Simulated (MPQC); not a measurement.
# CH3N (methanimine) at 6 levels

Wanted: a comparison of 6 runs (HF/STO-3G, HF/3-21G, HF/def2-SVP, B3LYP/6-31G*, PBE0/def2-SVP, PBE0/6-311+G**) of CH3N (methanimine). 

Program for the calculation: MPQC 2.3.1.

1 further run of the same task is left out (set aside as unsound or not needed).

**1. Starting point**

The species is CH3N (5 atoms), meant as a singlet with charge 0. As SMILES, `C=N`. Geometry: relaxed at PBE0-D4/def2-TZVP.

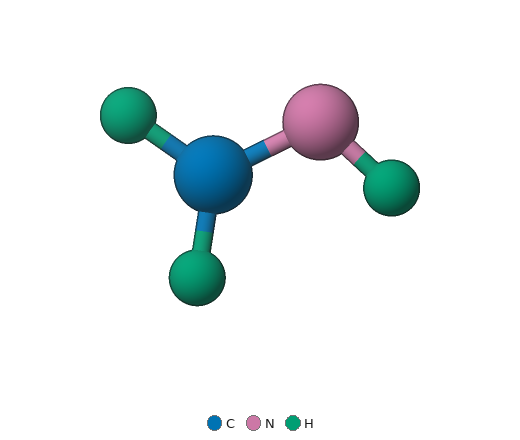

Viewed from a chosen angle; carbon blue, nitrogen pink, hydrogen teal.

**2. Energy and forces at HF/STO-3G (run 1)**

File mol.in:

```
molecule<Molecule>: (
  symmetry = c1
  unit = bohr
  { atoms geometry } = {
    C  [ -0.07029781    -0.73037915     0.07180959 ]
    N  [ 1.17767732     1.23644780    -0.42688913 ]
    H  [ -2.06017942    -0.75702429     0.64760914 ]
    H  [ 0.86454970    -2.56416938    -0.06840809 ]
    H  [ 0.08825021     2.81531398    -0.22412152 ]
  }
)
basis<GaussianBasisSet>: (
  name = "STO-3G"
  molecule = $:molecule
  basisdir = "."
  puream = yes
)
mpqc: (
  checkpoint = no
  savestate = no
  restart = no
  do_energy = yes
  do_gradient = yes
  optimize = no
  mole<CLHF>: (
    molecule = $:molecule
    basis = $:basis
    total_charge = 0
    memory = 1000000000
    print_evals = yes
    print_npa = yes
    maxiter = 120
    value_accuracy = 1e-08
    guess_wavefunction<CLHF>: (
      molecule = $:molecule
      total_charge = 0
      memory = 1000000000
      value_accuracy = 1e-3
      basis<GaussianBasisSet>: (
        name = "STO-3G"
        molecule = $:molecule
      )
    )
  )
)
```

The basis set STO-3G is read from a file made from the Basis Set Exchange's data (not shown).

Command:

```bash
mpqc mol.in > mol.out
```

Standard output:

```text
MPQC: Massively Parallel Quantum Chemistry
[...]
      CLSCF::init: total charge = 0
[...]
      nbasis = 13
[...]
      iter     1 energy =  -92.5569084887 delta = 4.68093e-01
[...]
  LUMO is     9   A =   0.298789
  total scf energy =  -92.8219509973
[...]
Value of the MolecularEnergy:  -92.8219509973
  Gradient of the MolecularEnergy:
      1    0.0138980613
      2    0.0145964458
      3   -0.0050404962
      4   -0.0305177631
      5    0.0061543035
      6    0.0083693732
      7   -0.0041276040
      8    0.0021947847
      9    0.0010370136
     10    0.0027791108
     11   -0.0012557850
     12   -0.0007130794
[...]
      symmetry = c1
[...]
```

Wall time 0.18 s (1 thread of Intel Xeon 6975P-C (Granite Rapids), shared host).

**3. Energy and forces at HF/3-21G (run 2)**

File mol.in:

```
% CH3N
molecule<Molecule>: (
    symmetry = c1
    unit = angstrom
    { atoms geometry } = {
        C  [ -0.037200    -0.386500     0.038000 ]
        N  [ 0.623200     0.654300    -0.225900 ]
        H  [ -1.090200    -0.400600     0.342700 ]
        H  [ 0.457500    -1.356900    -0.036200 ]
        H  [ 0.046700     1.489800    -0.118600 ]
    }
)
basis<GaussianBasisSet>: (
    name = "3-21G"
    molecule = $:molecule
    basisdir = "."
    puream = yes
)
mpqc: (
    checkpoint = no
    savestate = no
    restart = no
    do_energy = yes
    do_gradient = yes
    optimize = no
    mole<CLHF>: (
        molecule = $:molecule
        basis = $:basis
        total_charge = 0
        memory = 1000000000
        print_evals = yes
        print_npa = yes
        maxiter = 120
        value_accuracy = 1e-08
        guess_wavefunction<ExtendedHuckelWfn>: (
            molecule = $:molecule
            total_charge = 0
            multiplicity = 1
            basis<GaussianBasisSet>: (
                name = "STO-3G"
                molecule = $:molecule
            )
        )
    )
)
```

The basis set 3-21G is read from a file made from the Basis Set Exchange's data (not shown).

Command:

```bash
mpqc mol.in > mol.out
```

Standard output:

```text
MPQC: Massively Parallel Quantum Chemistry
[...]
  CLSCF::init: total charge = 0
[...]
  nbasis = 24
[...]
  iter     1 energy =  -92.8207331475 delta = 2.01134e-01
[...]
  LUMO is     9   A =   0.175482
  total scf energy =  -93.4938367545
[...]
Value of the MolecularEnergy:  -93.4938367545
  Gradient of the MolecularEnergy:
      1   -0.0021494001
      2    0.0114919201
      3   -0.0001934531
      4    0.0138168289
      5   -0.0004298455
      6   -0.0039521229
      7   -0.0112515019
      8    0.0013445473
      9    0.0031515418
     10    0.0072333137
     11   -0.0099602799
     12   -0.0013833454
[...]
      symmetry = c1
[...]
```

It took 0.32 s on 1 thread of Intel Xeon 6975P-C (Granite Rapids), shared host.

**4. Energy and gradient at HF/def2-SVP (run 3)**

File input.in:

```
molecule<Molecule>: (
   symmetry = c1
   unit = angstrom
   { atoms geometry } = {
      C  [ -0.037200      -0.386500       0.038000 ]
      N  [ 0.623200       0.654300      -0.225900 ]
      H  [ -1.090200      -0.400600       0.342700 ]
      H  [ 0.457500      -1.356900      -0.036200 ]
      H  [ 0.046700       1.489800      -0.118600 ]
   }
)
basis<GaussianBasisSet>: (
   name = "def2-SVP"
   molecule = $:molecule
   basisdir = "."
   puream = yes
)
mpqc: (
   checkpoint = no
   savestate = no
   restart = no
   do_energy = yes
   do_gradient = yes
   optimize = no
   mole<CLHF>: (
      molecule = $:molecule
      basis = $:basis
      total_charge = 0
      memory = 1000000000
      print_evals = yes
      print_npa = yes
      maxiter = 120
      value_accuracy = 1e-08
      guess_wavefunction<CLHF>: (
         molecule = $:molecule
         total_charge = 0
         memory = 1000000000
         value_accuracy = 1e-3
         basis<GaussianBasisSet>: (
            name = "STO-2G"
            molecule = $:molecule
         )
      )
   )
)
```

The basis set def2-SVP is read from a file made from the Basis Set Exchange's data (not shown).

Command:

```bash
mpqc -o input.out input.in
```

Standard output:

```text
MPQC: Massively Parallel Quantum Chemistry
[...]
      CLSCF::init: total charge = 0
[...]
      nbasis = 13
[...]
      iter     1 energy =  -89.8042806711 delta = 4.67264e-01
[...]
  LUMO is     9   A =   0.159227
  total scf energy =  -93.9596679247
[...]
Value of the MolecularEnergy:  -93.9596679247
  Gradient of the MolecularEnergy:
      1   -0.0106373914
      2   -0.0126986417
      3    0.0039616096
      4    0.0173778131
      5    0.0068585730
      6   -0.0054934590
      7   -0.0030204327
      8   -0.0007650681
      9    0.0009263924
     10    0.0020463128
     11   -0.0013749422
     12   -0.0004931613
[...]
      symmetry = c1
[...]
```

It took 1.5 s on 1 thread of Intel Xeon 6975P-C (Granite Rapids), shared host.

Runs 4 to 5 aren't shown in full; the table further down has their settings and results.

**5. Energy and gradient at PBE0/6-311+G(d,p) (run 6)**

File run.in:

```
% emacs should use -*- KeyVal -*- mode
molecule<Molecule>: (
   symmetry = c1
   unit = angstrom
   { atoms geometry } = {
      C  [ -0.037200 -0.386500 0.038000 ]
      N  [ 0.623200 0.654300 -0.225900 ]
      H  [ -1.090200 -0.400600 0.342700 ]
      H  [ 0.457500 -1.356900 -0.036200 ]
      H  [ 0.046700 1.489800 -0.118600 ]
   }
)
basis<GaussianBasisSet>: (
   name = "6-311+G**"
   molecule = $:molecule
   basisdir = "."
   puream = yes
)
mpqc: (
   checkpoint = no
   savestate = no
   restart = no
   do_energy = yes
   do_gradient = yes
   optimize = no
   mole<CLKS>: (
      molecule = $:molecule
      basis = $:basis
      total_charge = 0
      memory = 1000000000
      print_evals = yes
      print_npa = yes
      maxiter = 120
      value_accuracy = 1e-08
      functional<SumDenFunctional>: (
         a0 = 0.25
         coefs = [ 0.75 1 ]
         funcs: [ <PBEXFunctional>: () <PBECFunctional>: () ]
      )
      integrator<RadialAngularIntegrator>: ( grid = xfine )
      guess_wavefunction<CLHF>: (
         molecule = $:molecule
         total_charge = 0
         memory = 1000000000
         value_accuracy = 1e-3
         basis<GaussianBasisSet>: (
            name = "MINI (Huzinaga)"
            molecule = $:molecule
         )
      )
   )
)
```

The basis set 6-311+G** is read from a file made from the Basis Set Exchange's data (not shown).

Command:

```bash
mpqc -o run.out run.in
```

Standard output:

```text
MPQC: Massively Parallel Quantum Chemistry
[...]
      CLSCF::init: total charge = 0
[...]
      nbasis = 13
[...]
      iter     1 energy =  -93.0483400563 delta = 4.70264e-01
[...]
  Integrated electron density error = 0.000334312553
  iter     1 energy =  -94.2292094974 delta = 5.18150e-02
  Integrated electron density error = -0.000001489417
  iter     2 energy =  -94.5025043647 delta = 1.98985e-02
[...]
  Integrated electron density error = -0.000000029242
  iter    12 energy =  -94.5406577458 delta = 1.01707e-07
  Integrated electron density error = -0.000000029242
  iter    13 energy =  -94.5406577458 delta = 7.86793e-08
  Integrated electron density error = -0.000000029242
  iter    14 energy =  -94.5406577458 delta = 4.55787e-08
[...]
  LUMO is     9   A =  -0.021827
  total scf energy =  -94.5406577458
[...]
  Integrated electron density error = -0.000000038721
  Total Gradient:
[...]
Value of the MolecularEnergy:  -94.5406577458
  Gradient of the MolecularEnergy:
      1    0.0021540178
      2    0.0031678294
      3   -0.0008469268
      4   -0.0031374195
      5   -0.0035212203
      6    0.0011552747
      7    0.0007200247
      8    0.0001437575
      9   -0.0002167689
     10   -0.0001763619
     11    0.0004366564
     12    0.0000200220
[...]
        symmetry = c1
[...]
```

Wall time 45 s (1 thread of Intel Xeon 6975P-C (Granite Rapids), shared host); peak memory 0.37 GiB.

**6. Overview of the runs**

```
run                               level   starting guess  integration grid  energy (Eh)  HOMO energy (eV)  LUMO energy (eV)  HOMO–LUMO gap (eV)  wall time
  1                           HF/STO-3G           STO-3G                 –   -92.821951             -9.75              8.13               17.88     0.18 s
  2                            HF/3-21G    huckel STO-3G                 –   -93.493837            -11.23              4.78               16.01     0.32 s
  3                         HF/def2-SVP           STO-2G                 –   -93.959668            -11.59              4.33               15.92      1.5 s
  4  B3LYP/6-31G* (spherical functions)    huckel STO-3G             xfine   -94.624716             -7.22             -0.18                7.04      7.8 s
  5                       PBE0/def2-SVP           STO-2G             xfine   -94.440688             -7.53             -0.12                7.41       14 s
  6                      PBE0/6-311+G**  MINI (Huzinaga)             xfine   -94.540658             -7.82             -0.59                7.23       45 s
```

**7. Outcome**

| quantity | value |
| --- | --- |
| run 6: total energy | -94.54066 Eh |
| run 6: HOMO energy | -7.82 eV |
| run 6: LUMO energy | -0.59 eV |
| run 6: HOMO–LUMO gap | 7.23 eV |
| run 6: largest force on an atom | 0.250 eV/Å |

**Reading.** The HOMO–LUMO gap runs from 7.04 eV (B3LYP/6-31G*) to 17.88 eV (HF/STO-3G). The two ends differ in method and basis. Totals of different functionals can't be ranked against each other. In run 1 the basis is minimal, so the values are rough. All runs together took 69 s, the longest 45 s.
